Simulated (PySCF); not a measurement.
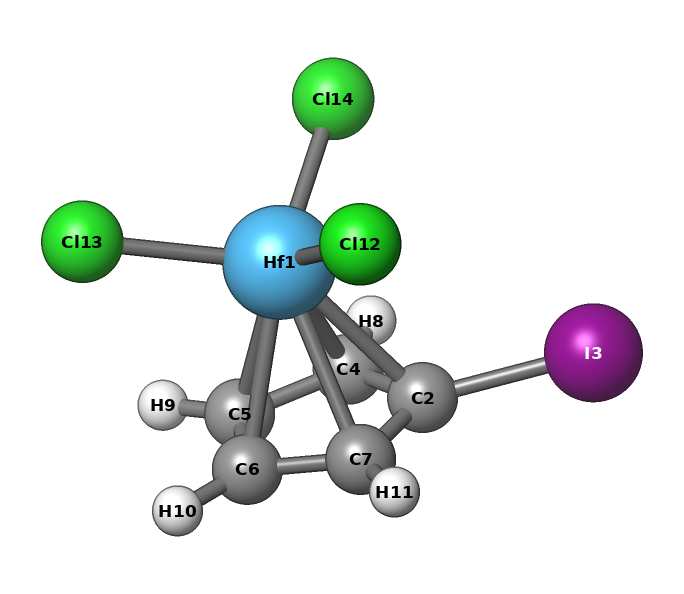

The atoms are numbered. The species is neutral and a spin singlet. The computed structure is the end point of a PBE0-D3(BJ)/def2-SVP optimisation. No frequency run is at hand to confirm it as a minimum.

Question: What is the dihedral angle C7–Hf1–C4–C5?

Answer: 78° in size, that is gauche.

Cost: the PBE0-D3(BJ)/def2-SVP geometry optimisation behind this (14 atoms in its input) took 5.7 min of wall time on one thread of Intel Xeon 6975P-C, with a peak memory of 1.2 GiB. The host was shared with other jobs.
